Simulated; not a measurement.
# Ge3SbSe: from a guess to a relaxed structure, part 2 of 3

Where does this trial cell of Ge3SbSe go when cell and atoms are let free?

DFT PBE, scalar-relativistic, plane waves, PAW.

### Step 3. Rough relaxation on the coarse mesh

Contents of input.yaml:

```yaml
crystal:
  lattice:
    - [5.94858559, 0.0, 0.0]
    - [-2.9742928, 5.15162624, 0.0]
    - [0.0, 0.0, 4.0379074]
  atoms:
    - { symbol: Ge, position: [0.0, 0.0, 0.0] }
    - { symbol: Ge, position: [0.33333333, 0.66666667, 0.5] }
    - { symbol: Ge, position: [0.33333333, 0.66666667, 0.0] }
    - { symbol: Sb, position: [0.0, 0.0, 0.5] }
    - { symbol: Se, position: [0.66666667, 0.33333333, 0.5] }
basis:
  ecutwfc: 420
kpoints:
  mp_grid: { grid: [3, 3, 4] }
hamiltonian:
  xc: pbe
scf:
  occupations: { method: gaussian, width: 0.1 }
  lower_state_search: "off"
output:
  forces: true
  stress: true
  eigenvalues: true
relax:
  adjacent_minimum: "off"
  f_tol: 0.04
  max_steps: 70
  cell: { stress_tol: 0.4 }
```

Run with:

```bash
dft run input.yaml --threads 1 --pin off --max-ram 2560MiB --backend cpu --events-out ev --progress --plain --runs-dir out
```

Standard output:

```text
Warning: RAYON_NUM_THREADS=1 ignored (pool sized by the plan → 1); use --threads N
Engine: dft, aarch64-unknown-linux-gnu
Pseudopotentials: kind: paw
Pseudopotential: Ge, paw, valence charge 14, recommended cutoff 420 eV (normal), Ge.paw
Pseudopotential: Sb, paw, valence charge 15, recommended cutoff 420 eV (normal), Sb.paw
Pseudopotential: Se, paw, valence charge 16, recommended cutoff 420 eV (normal), Se.paw
Functional definition: PBE
  parameter kappa = 0.804
  parameter beta = 0.06672455060314922
  exchange = pbe_x(kappa = kappa, mu = beta*pi^2/3)
  correlation = pbe_c(beta = beta)
Crystal: 5 atoms, lattice volume = 123.741 Å³
Basis set: ecut = 420 eV, 2389 PW (Γ), exchange–correlation on 80×80×54 points (8 copies of the dense FFT grid, shifted against one another)
Bands: 44, of which v1, the nominal top of the filled ones, is band 37 counted from 1 (36 counted from 0)
Symmetry: 12 space group operations
Space group: P-6m2 (ITA 187), of the structure as read, at distance tolerance 5.0e-5 Å
k-points: 9 of 36 (time reversal used)
Non-local potential: Ge, projectors of the file, l = 0: 2, l = 1: 2, l = 2: 3, l = 3: 1
Non-local potential: Sb, projectors of the file, l = 0: 2, l = 1: 2, l = 2: 2, l = 3: 2
Non-local potential: Se, projectors of the file, l = 0: 2, l = 1: 2, l = 2: 3, l = 3: 1
PAW form: soft (Blöchl's): semilocal exchange-correlation on the pseudo side does not see the compensation charge
PAW one-centre angular grid: Ge, 590 points (default); XC on 64 Gauss nodes
PAW one-centre angular grid: Sb, 590 points (default); XC on 64 Gauss nodes
PAW one-centre angular grid: Se, 590 points (default); XC on 64 Gauss nodes
Initial density: superposition of atomic densities (neutral atoms: chi_scale 0, normalization atom), corrected by the library's trained network
Initial wavefunctions: pseudopotential atomic-orbital guess
Functional: x = pbe(κ = 0.804, μ = 0.2195149727645171), c = pbe(β = 0.06672455060314922)
SCF iter   1: F=—  HF=-24826.271250 eV  |F-HF|=—  |Δ(HF+E_count)|=         —  Δρ=7.04e-3  dr2=1.71e-1  ethr=1.77e-3  ⟨swp⟩=8.8  Hψ=1808  notcnv=0  defer=1
preconditioner: auto → LDOS  [metal: Δε(μ)=0.113 eV  Ē_g=8.930 eV  σ=0.100 eV  W_gap=0.46  n_scr=32 (ndim 8)  ℏωp=16.0 eV  f_vac=0.028  D(μ)=9.57/eV (n_scr^D=112)  β→1.0]
SCF iter   2: F=—  HF=-24826.261778 eV  |F-HF|=—  |Δ(HF+E_count)|=   9.47e-3  Δρ=5.66e-3  dr2=3.48e-2  ethr=2.34e-4  ⟨swp⟩=1.7  Hψ=489  notcnv=0  defer=9
SCF iter   3: F=—  HF=-24826.255136 eV  |F-HF|=—  |Δ(HF+E_count)|=   6.64e-3  Δρ=1.71e-3  dr2=1.21e-2  ethr=4.76e-5  ⟨swp⟩=2.0  Hψ=468  notcnv=0  defer=9
SCF iter   4: F=—  HF=-24826.254080 eV  |F-HF|=—  |Δ(HF+E_count)|=   1.06e-3  Δρ=8.08e-4  dr2=2.69e-3  ethr=1.66e-5  ⟨swp⟩=1.1  Hψ=379  notcnv=0  defer=9
SCF iter   5: F=—  HF=-24826.253717 eV  |F-HF|=—  |Δ(HF+E_count)|=   3.63e-4  Δρ=1.90e-4  dr2=1.21e-4  ethr=3.69e-6  ⟨swp⟩=1.4  Hψ=389  notcnv=0  defer=9
SCF iter   6: F=—  HF=-24826.253695 eV  |F-HF|=—  |Δ(HF+E_count)|=   2.17e-5  Δρ=7.05e-5  dr2=2.09e-5  ethr=1.65e-7  ⟨swp⟩=2.0  Hψ=699  notcnv=0  defer=9
SCF iter   7: F=—  HF=-24826.253693 eV  |F-HF|=—  |Δ(HF+E_count)|=   2.80e-6  Δρ=3.11e-5  dr2=3.46e-6  ethr=2.86e-8  ⟨swp⟩=2.0  Hψ=421  notcnv=0  defer=9
SCF iter   8: F=—  HF=-24826.253692 eV  |F-HF|=—  |Δ(HF+E_count)|=   8.94e-7  Δρ=1.43e-5  dr2=6.45e-7  ethr=4.74e-9  ⟨swp⟩=2.0  Hψ=655  notcnv=0  defer=9
SCF iter   9: F=-24826.253692 eV  HF=-24826.253692 eV  |F-HF|=7.50e-8  |Δ(HF+E_count)|=   8.36e-8  Δρ=5.74e-6  dr2=9.29e-8  ethr=1.37e-10  ⟨swp⟩=9.3  Hψ=1903  notcnv=0
SCF 1 converged in 9 iterations: F = -24826.253692 eV  dr2 = 9.29e-8
relax step   1: F+E_penalty+E_count = -24826.25369161 eV  Δ(F+E_penalty+E_count) = +0.000e0 eV  max|allowed force component| = 1.122e-17 eV/Å  Δτ_max = 0.0000 Å  P = +31.983 GPa  Ω = 123.741 Å³  (9 SCF iters, dr2 threshold 1.00e-7 eV, accepted)
Crystal: 5 atoms, lattice volume = 129.315 Å³
Basis set: ecut = 420 eV, 2487 PW (Γ), exchange–correlation on 80×80×54 points (8 copies of the dense FFT grid, shifted against one another)
Initial density: handed on by an earlier stage of this run
Initial wavefunctions: those handed on with the density
iter 1 solved again at ethr=9.22e-4 eV; its pass at ethr=3.10e-3 eV (dr2=6.73e-1 eV) is discarded
SCF iter   1: F=—  HF=-24829.442895 eV  |F-HF|=—  |Δ(HF+E_count)|=         —  Δρ=1.24e-2  dr2=6.74e-1  ethr=9.22e-4  ⟨swp⟩=1.1  Hψ=2081  notcnv=0
preconditioner: auto → LDOS  [metal: Δε(μ)=0.023 eV  Ē_g=8.560 eV  σ=0.100 eV  W_gap=0.13  n_scr=32 (ndim 8)  ℏωp=15.7 eV  f_vac=0.038  D(μ)=3.87/eV (n_scr^D=26)  β→1.0]
SCF iter   2: F=—  HF=-24829.389511 eV  |F-HF|=—  |Δ(HF+E_count)|=   5.34e-2  Δρ=1.45e-2  dr2=5.30e-1  ethr=9.22e-4  ⟨swp⟩=2.8  Hψ=570  notcnv=0
SCF iter   3: F=—  HF=-24829.340260 eV  |F-HF|=—  |Δ(HF+E_count)|=   4.93e-2  Δρ=1.35e-3  dr2=5.69e-3  ethr=7.26e-4  ⟨swp⟩=1.1  Hψ=470  notcnv=0  defer=9
SCF iter   4: F=—  HF=-24829.340165 eV  |F-HF|=—  |Δ(HF+E_count)|=   9.47e-5  Δρ=6.71e-4  dr2=8.02e-4  ethr=7.79e-6  ⟨swp⟩=2.0  Hψ=474  notcnv=0  defer=9
SCF iter   5: F=—  HF=-24829.340283 eV  |F-HF|=—  |Δ(HF+E_count)|=   1.18e-4  Δρ=3.16e-4  dr2=3.34e-4  ethr=1.10e-6  ⟨swp⟩=2.0  Hψ=503  notcnv=0  defer=9
SCF iter   6: F=—  HF=-24829.340237 eV  |F-HF|=—  |Δ(HF+E_count)|=   4.55e-5  Δρ=7.02e-5  dr2=7.63e-6  ethr=4.58e-7  ⟨swp⟩=2.1  Hψ=657  notcnv=0  defer=9
SCF iter   7: F=—  HF=-24829.340237 eV  |F-HF|=—  |Δ(HF+E_count)|=   4.82e-8  Δρ=3.58e-5  dr2=4.05e-6  ethr=1.05e-8  ⟨swp⟩=2.0  Hψ=709  notcnv=0  defer=9
SCF iter   8: F=-24829.340237 eV  HF=-24829.340237 eV  |F-HF|=7.95e-8  |Δ(HF+E_count)|=   3.42e-7  Δρ=6.81e-6  dr2=1.59e-7  ethr=6.85e-10  ⟨swp⟩=8.9  Hψ=1829  notcnv=0
SCF 2 converged in 8 iterations: F = -24829.340237 eV  dr2 = 1.59e-7
relax step   2: F+E_penalty+E_count = -24829.34023653 eV  Δ(F+E_penalty+E_count) = -3.087e0 eV  max|allowed force component| = 4.325e-17 eV/Å  Δτ_max = 0.0000 Å  P = +18.718 GPa  Ω = 129.315 Å³  energy of the carried Pulay correction = -1.532e-3 eV  (8 SCF iters, dr2 threshold 5.00e-7 eV, accepted)
Crystal: 5 atoms, lattice volume = 133.100 Å³
Basis set: ecut = 420 eV, 2595 PW (Γ), exchange–correlation on 80×80×54 points (8 copies of the dense FFT grid, shifted against one another)
iter 1 solved again at ethr=2.11e-4 eV; its pass at ethr=3.10e-3 eV (dr2=1.54e-1 eV) is discarded
SCF iter   1: F=—  HF=-24831.329944 eV  |F-HF|=—  |Δ(HF+E_count)|=         —  Δρ=6.20e-3  dr2=1.55e-1  ethr=2.11e-4  ⟨swp⟩=1.1  Hψ=2090  notcnv=0
preconditioner: auto → LDOS  [insulator: Δε(μ)=0.119 eV  Ē_g=8.208 eV  σ=0.100 eV  W_gap=0.58  n_scr=32 (ndim 8)  ℏωp=15.4 eV  f_vac=0.046  D(μ)=4.11/eV (n_scr^D=26)  ε∞_Penn≈4.5  β→1.0]
SCF iter   2: F=—  HF=-24831.311606 eV  |F-HF|=—  |Δ(HF+E_count)|=   1.83e-2  Δρ=2.78e-3  dr2=2.00e-2  ethr=2.11e-4  ⟨swp⟩=2.0  Hψ=520  notcnv=0
SCF iter   3: F=—  HF=-24831.309345 eV  |F-HF|=—  |Δ(HF+E_count)|=   2.26e-3  Δρ=6.80e-4  dr2=1.31e-3  ethr=2.74e-5  ⟨swp⟩=2.0  Hψ=547  notcnv=0
SCF iter   4: F=—  HF=-24831.309282 eV  |F-HF|=—  |Δ(HF+E_count)|=   6.27e-5  Δρ=1.66e-4  dr2=5.11e-5  ethr=1.79e-6  ⟨swp⟩=2.0  Hψ=712  notcnv=0
SCF iter   5: F=—  HF=-24831.309339 eV  |F-HF|=—  |Δ(HF+E_count)|=   5.65e-5  Δρ=7.67e-5  dr2=8.63e-6  ethr=7.00e-8  ⟨swp⟩=2.0  Hψ=716  notcnv=0
SCF iter   6: F=—  HF=-24831.309336 eV  |F-HF|=—  |Δ(HF+E_count)|=   2.55e-6  Δρ=2.63e-5  dr2=2.02e-6  ethr=1.18e-8  ⟨swp⟩=2.0  Hψ=716  notcnv=0
SCF iter   7: F=-24831.309336 eV  HF=-24831.309336 eV  |F-HF|=3.67e-7  |Δ(HF+E_count)|=   1.16e-7  Δρ=1.08e-5  dr2=2.67e-7  ethr=6.85e-10  ⟨swp⟩=9.4  Hψ=1717  notcnv=0
SCF 3 converged in 7 iterations: F = -24831.309336 eV  dr2 = 2.67e-7
relax step   3: F+E_penalty+E_count = -24831.30933601 eV  Δ(F+E_penalty+E_count) = -1.969e0 eV  max|allowed force component| = 1.850e-17 eV/Å  Δτ_max = 0.0000 Å  P = +10.372 GPa  Ω = 133.100 Å³  energy of the carried Pulay correction = -2.592e-3 eV  (7 SCF iters, dr2 threshold 5.00e-7 eV, accepted)
[... from here on, the SCF cycles and remarks between the steps are left out ...]
relax step   4: F+E_penalty+E_count = -24832.88511784 eV  Δ(F+E_penalty+E_count) = -1.576e0 eV  max|allowed force component| = 6.245e-17 eV/Å  Δτ_max = 0.0000 Å  P = +6.637 GPa  Ω = 134.161 Å³  energy of the carried Pulay correction = -3.000e-3 eV  (7 SCF iters, dr2 threshold 5.00e-7 eV, accepted)
relax step   5: F+E_penalty+E_count = -24834.20863876 eV  Δ(F+E_penalty+E_count) = -1.324e0 eV  max|allowed force component| = 1.570e-17 eV/Å  Δτ_max = 0.0000 Å  P = +2.033 GPa  Ω = 133.975 Å³  energy of the carried Pulay correction = -3.119e-3 eV  (7 SCF iters, dr2 threshold 5.00e-7 eV, accepted)
relax step   6: F+E_penalty+E_count = -24835.50379129 eV  Δ(F+E_penalty+E_count) = -1.295e0 eV  max|allowed force component| = 9.067e-17 eV/Å  Δτ_max = 0.0000 Å  P = -0.298 GPa  Ω = 127.032 Å³  energy of the carried Pulay correction = -1.613e-3 eV  (9 SCF iters, dr2 threshold 5.00e-7 eV, accepted)
relax step   7: F+E_penalty+E_count = -24836.27683553 eV  Δ(F+E_penalty+E_count) = -7.730e-1 eV  max|allowed force component| = 3.146e-17 eV/Å  Δτ_max = 0.0000 Å  P = +0.176 GPa  Ω = 117.538 Å³  energy of the carried Pulay correction = +6.930e-4 eV  (8 SCF iters, dr2 threshold 5.00e-7 eV, accepted)
relax step   8: F+E_penalty+E_count = -24836.32008933 eV  Δ(F+E_penalty+E_count) = -4.325e-2 eV  max|allowed force component| = 5.875e-17 eV/Å  Δτ_max = 0.0000 Å  P = +1.507 GPa  Ω = 113.150 Å³  energy of the carried Pulay correction = +1.824e-3 eV  (8 SCF iters, dr2 threshold 5.00e-7 eV, accepted)
relax step   9: F+E_penalty+E_count = -24836.32868917 eV  Δ(F+E_penalty+E_count) = -8.600e-3 eV  max|allowed force component| = 1.554e-16 eV/Å  Δτ_max = 0.0000 Å  P = -0.451 GPa  Ω = 115.743 Å³  energy of the carried Pulay correction = +1.080e-3 eV  (7 SCF iters, dr2 threshold 5.00e-7 eV, accepted)
relax step  10: F+E_penalty+E_count = -24836.33630386 eV  Δ(F+E_penalty+E_count) = -7.615e-3 eV  max|allowed force component| = 1.156e-16 eV/Å  Δτ_max = 0.0000 Å  P = +0.007 GPa  Ω = 115.720 Å³  energy of the carried Pulay correction = +1.115e-3 eV  (7 SCF iters, dr2 threshold 5.00e-7 eV, accepted)
relax step  11: F+E_penalty+E_count = -24836.70726850 eV  Δ(F+E_penalty+E_count) = -3.710e-1 eV  max|allowed force component| = 1.152e-16 eV/Å  Δτ_max = 0.0000 Å  P = +3.578 GPa  Ω = 115.720 Å³  stress off target by 9.99e0 GPa  SCF on the basis re-selected at this cell (its energy is not comparable with the rows above)  (10 SCF iters)
relax step  12: F+E_penalty+E_count = -24836.87124858 eV  Δ(F+E_penalty+E_count) = -1.640e-1 eV  max|allowed force component| = 6.939e-17 eV/Å  Δτ_max = 0.0000 Å  P = +1.400 GPa  Ω = 119.500 Å³  energy of the carried Pulay correction = -6.192e-4 eV  (8 SCF iters, dr2 threshold 5.00e-7 eV, accepted)
relax step  13: F+E_penalty+E_count = -24836.92233199 eV  Δ(F+E_penalty+E_count) = -5.108e-2 eV  max|allowed force component| = 1.573e-17 eV/Å  Δτ_max = 0.0000 Å  P = +0.308 GPa  Ω = 121.873 Å³  energy of the carried Pulay correction = -9.898e-4 eV  (7 SCF iters, dr2 threshold 5.00e-7 eV, accepted)
relax step  14: F+E_penalty+E_count = -24836.92491926 eV  Δ(F+E_penalty+E_count) = -2.587e-3 eV  max|allowed force component| = 7.679e-17 eV/Å  Δτ_max = 0.0000 Å  P = +0.065 GPa  Ω = 122.531 Å³  energy of the carried Pulay correction = -1.091e-3 eV  (6 SCF iters, dr2 threshold 5.00e-7 eV, accepted)
Basis set: ecut = 420 eV, 2461 PW (Γ), exchange–correlation on 72×72×80 points (8 copies of the dense FFT grid, shifted against one another)
iter 1 solved again at ethr=4.08e-7 eV; its pass at ethr=3.10e-3 eV (dr2=2.98e-4 eV) is discarded
SCF iter   1: F=—  HF=-24836.891525 eV  |F-HF|=—  |Δ(HF+E_count)|=         —  Δρ=1.66e-3  dr2=1.51e-4  ethr=4.08e-7  ⟨swp⟩=2.4  Hψ=2271  notcnv=0
preconditioner: auto → LDOS  [metal: Δε(μ)=0.035 eV  Ē_g=19.271 eV  σ=0.100 eV  W_gap=0.19  n_scr=22 (ndim 8)  ℏωp=24.4 eV  f_vac=0.048  D(μ)=6.53/eV (n_scr^D=70)  β→1.0]
SCF iter   2: F=—  HF=-24836.926283 eV  |F-HF|=—  |Δ(HF+E_count)|=   3.48e-2  Δρ=7.89e-5  dr2=2.53e-5  ethr=2.07e-7  ⟨swp⟩=2.8  Hψ=519  notcnv=0
SCF iter   3: F=—  HF=-24836.926309 eV  |F-HF|=—  |Δ(HF+E_count)|=   2.57e-5  Δρ=4.14e-5  dr2=7.58e-6  ethr=3.46e-8  ⟨swp⟩=2.9  Hψ=583  notcnv=0
SCF iter   4: F=—  HF=-24836.926305 eV  |F-HF|=—  |Δ(HF+E_count)|=   3.94e-6  Δρ=2.79e-5  dr2=1.68e-6  ethr=1.04e-8  ⟨swp⟩=2.1  Hψ=620  notcnv=0
SCF iter   5: F=—  HF=-24836.926316 eV  |F-HF|=—  |Δ(HF+E_count)|=   1.03e-5  Δρ=8.47e-6  dr2=1.30e-7  ethr=2.30e-9  ⟨swp⟩=2.0  Hψ=638  notcnv=0
SCF iter   6: F=—  HF=-24836.926316 eV  |F-HF|=—  |Δ(HF+E_count)|=   2.01e-7  Δρ=2.69e-6  dr2=4.20e-9  ethr=1.77e-10  ⟨swp⟩=2.0  Hψ=638  notcnv=0
SCF iter   7: F=-24836.926316 eV  HF=-24836.926316 eV  |F-HF|=1.34e-9  |Δ(HF+E_count)|=   1.06e-8  Δρ=1.33e-6  dr2=1.03e-9  ethr=4.38e-12  ⟨swp⟩=4.6  Hψ=1299  notcnv=0
SCF 15 converged in 7 iterations: F = -24836.926316 eV  dr2 = 1.03e-9
relax step  15: F+E_penalty+E_count = -24836.92631571 eV  Δ(F+E_penalty+E_count) = -1.396e-3 eV  max|allowed force component| = 6.291e-17 eV/Å  Δτ_max = 0.0000 Å  P = +0.079 GPa  Ω = 122.531 Å³  stress off target by 9.81e-2 GPa  SCF on the basis re-selected at this cell (its energy is not comparable with the rows above)  (7 SCF iters)
basis re-selected at this cell: Δ(F+E_penalty+E_count) = -1.396e-3 eV, ΔP = +0.014 GPa vs the last step (what re-selecting the basis moved, of the pressure what is left beyond the Pulay correction that the steps carried, after the strain that the cell walked since its last selection, with what the two solves' SCF thresholds leave and, on support functions, any second-order correction that the steps lacked; it is no measure of the basis error at this ecutwfc). The dense FFT grid was sized anew with the basis: this SCF ran on 36×36×40 points, the steps before it on 36×36×36, so part of this shift can come from that change (see relax.cell in the input reference). This SCF's stress stands 9.81e-2 GPa from its target on what of the cell is left free (relax.cell.stress_tol is 4.00e-1 GPa) and its largest allowed force component is 6.29e-17 eV/Å (relax.f_tol is 4.00e-2 eV/Å): within both
SCF converged after 7 iterations
Free energy (F): -24836.926316 eV
Harris-Foulkes:  -24836.926316 eV  (|F-HF|=1.34e-9)
Internal energy: -24836.893652 eV  (E = F + TS)
E sigma→0 (E₀):  -24836.909984 eV
Entropy (-TS):   -0.032664 eV (-6.533 meV/atom)
Fermi energy:    8.655875 eV
--- Per-component energies (eV) ---
  E_band       = -1000.866141
  E_kinetic    = 653.376773
  E_local      = -11328.578791  (includes V_loc(G=0)·N_el)
  E_nonlocal   = 1013.625047
  E_hartree    = 5121.921913
  E_xc         = -467.441539
  E_vxc        = -385.334699  (∫ρ·V_xc dr)
  E_paw        = -12537.282452  (= ΣΔE_a)
  E_vpaw       = -1197.799017  (= ΣTr[D̂ρ^β])
  E_aug_tail   = 0.000141  (compensation charges beyond the density's cutoff)
  E_ewald      = -7292.514743
  E_smearing   = -0.032664  (= −TS)
  E_closure    = 0.000000  (closes the sum)
  Σ components = -24836.926316   (vs F -24836.926316, Δ=0.00e0)
--- Forces (eV/Å), atoms counted from 1 ---
  atom   1  Ge     0.00000000     0.00000000     0.00000000
  atom   2  Ge    -0.00000000    -0.00000000     0.00000000
  atom   3  Ge    -0.00000000    -0.00000000     0.00000000
  atom   4  Sb    -0.00000000     0.00000000     0.00000000
  atom   5  Se     0.00000000     0.00000000     0.00000000
  max |Σ_I F_I| component: 5.55e-17 eV/Å
--- Stress (GPa, compression-positive) ---
        0.098121      -0.000000       0.000000
       -0.000000       0.098121       0.000000
        0.000000       0.000000       0.039946
  P = ⅓ Tr σ = 0.0787 GPa (0.787 kbar)
--- Band table (eV; the first three rows and the last of 9) ---
  k-point 0: bands = ["-39.3203", "-39.3203", "-39.1616", "-39.1616", "-39.1111", "-20.7900", "-20.7900", "-20.7105", "-20.7073", "-20.7073", "-16.0791", "-16.0791", "-16.0130", "-16.0021", "-16.0021", "-15.8632", "-15.8362", "-15.8362", "-15.8057", "-15.8057", "-15.7290", "-15.7290", "-15.7224", "-15.7224", "-15.7199", "-5.5017", "-1.4634", "1.0720", "1.7980", "3.3507", "4.4384", "4.4384", "5.3348", "5.3348", "5.6144", "7.5631", "8.1341", "8.5199", "8.5199", "11.4373", "11.4373", "14.1628", "14.1628", "14.6276"]
  k-point 1: bands = ["-39.3203", "-39.3203", "-39.1616", "-39.1616", "-39.1111", "-20.7900", "-20.7900", "-20.7091", "-20.7072", "-20.7072", "-16.0791", "-16.0791", "-16.0030", "-16.0008", "-16.0008", "-15.8651", "-15.8365", "-15.8365", "-15.8057", "-15.8057", "-15.7303", "-15.7303", "-15.7298", "-15.7224", "-15.7224", "-5.4553", "-1.3841", "0.1959", "2.0061", "4.2962", "4.4756", "4.4756", "4.9086", "5.5075", "5.5075", "7.9932", "7.9932", "8.0210", "9.5726", "11.0632", "11.0632", "12.4166", "15.2827", "15.2827"]
  k-point 2: bands = ["-39.3203", "-39.3203", "-39.1616", "-39.1616", "-39.1111", "-20.7900", "-20.7900", "-20.7077", "-20.7071", "-20.7071", "-16.0791", "-16.0791", "-15.9995", "-15.9995", "-15.9921", "-15.8670", "-15.8369", "-15.8369", "-15.8057", "-15.8057", "-15.7404", "-15.7316", "-15.7316", "-15.7224", "-15.7224", "-5.4064", "-1.2269", "-0.4701", "2.5580", "3.2241", "4.5127", "4.5127", "5.7490", "5.7490", "6.3336", "7.4620", "7.4620", "8.8337", "9.4795", "10.7637", "10.7637", "12.6246", "12.8783", "15.6631"]
  k-point 8: bands = ["-39.3203", "-39.3203", "-39.1616", "-39.1616", "-39.1111", "-20.7906", "-20.7894", "-20.7073", "-20.7072", "-20.7065", "-16.0785", "-16.0771", "-15.9998", "-15.9996", "-15.9908", "-15.8666", "-15.8379", "-15.8353", "-15.8241", "-15.8110", "-15.7349", "-15.7335", "-15.7308", "-15.7223", "-15.7030", "-4.4829", "-1.7785", "-0.7689", "0.2263", "0.5873", "5.1454", "6.1245", "6.3225", "6.3281", "8.0086", "9.3966", "10.0593", "10.4248", "10.5825", "10.5984", "10.6632", "12.1607", "12.2237", "14.2458"]
--- Relaxed structure (13 steps of the walk, 13 accepted, 2 SCFs on fresh bases) ---
  F+E_penalty+E_count = -24836.92631571 eV   max|allowed force component| = 6.291e-17 eV/Å   (the final SCF, on the basis selected at the relaxed cell)
  cell:  # Å, volume = 122.5314 Å³
    - [5.01666700839045, 2.434506451674131e-9, 0.0]
    - [-2.508333506303569, 4.344561070376159, 0.0]
    - [0.0, 0.0, 5.621940301622271]
  atoms:
    - { symbol: Ge, position: [-3.700743411970603e-17, 1.776356830714854e-17, 0.0] }
    - { symbol: Ge, position: [0.33333333333333337, 0.6666666666666667, 0.5] }
    - { symbol: Ge, position: [0.33333333333333337, 0.6666666666666667, 0.0] }
    - { symbol: Sb, position: [-3.700743411970603e-17, 1.776356830714854e-17, 0.5] }
    - { symbol: Se, position: [0.6666666666666667, 0.3333333333333333, 0.5] }
```

Run time: 79 s. Hardware: 1 thread of Arm Neoverse V2, shared host; peak memory 0.38 GiB.

Step by step:

```csv
step,E - E(step 1) (eV/cell),largest force component (eV/Å),pressure (GPa),volume (Å³)
1,0.0000,0.0000,31.98,123.74
2,-3.0865,0.0000,18.72,129.32
3,-5.0556,0.0000,10.37,133.10
4,-6.6314,0.0000,6.64,134.16
5,-7.9549,0.0000,2.03,133.97
6,-9.2501,0.0000,-0.30,127.03
7,-10.0231,0.0000,0.18,117.54
8,-10.0664,0.0000,1.51,113.15
9,-10.0750,0.0000,-0.45,115.74
10,-10.0826,0.0000,0.01,115.72
11,-10.4536,0.0000,3.58,115.72
12,-10.6176,0.0000,1.40,119.50
13,-10.6686,0.0000,0.31,121.87
14,-10.6712,0.0000,0.06,122.53
15,-10.6726,0.0000,0.08,122.53
```

Step 1 is the start. Steps 11, 15 each repeat the geometry before them on a plane-wave basis chosen anew, so the energy can jump there without any move.

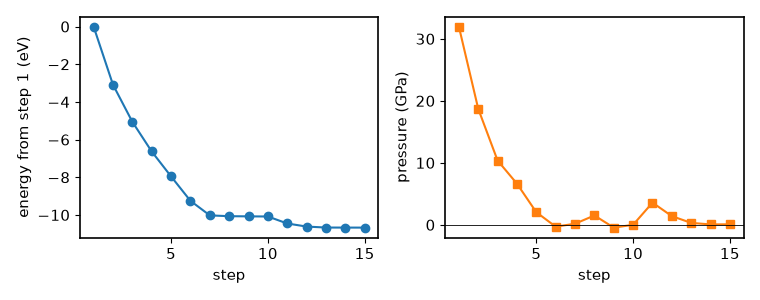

Energy and pressure along the relaxation.

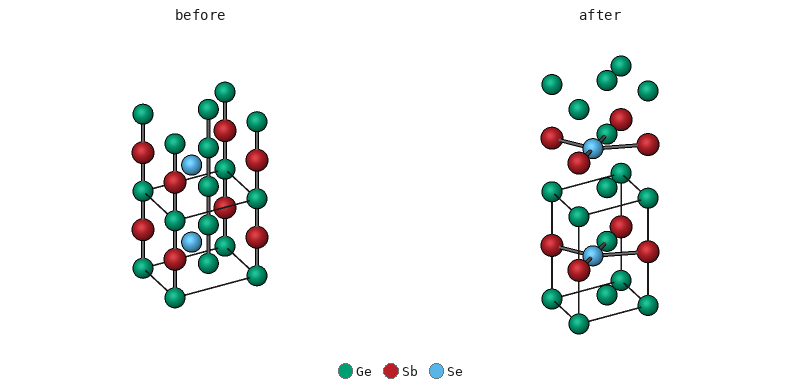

Before and after, at one scale.

|  | before | after | change |
| --- | --- | --- | --- |
| a (Å) | 5.949 | 5.017 | -15.7 % |
| b (Å) | 5.949 | 5.017 | -15.7 % |
| c (Å) | 4.038 | 5.622 | +39.2 % |
| volume (Å³/atom) | 24.75 | 24.51 | -1.0 % |
| shortest distance (Å) | 2.019 | 2.811 | +39.2 % |
| space group (0.01 Å) | P-6m2 | P-6m2 | same |

The run keeps the 12 symmetry operations of the start, so it could not have lowered the symmetry.

[end of part 2 of 3]
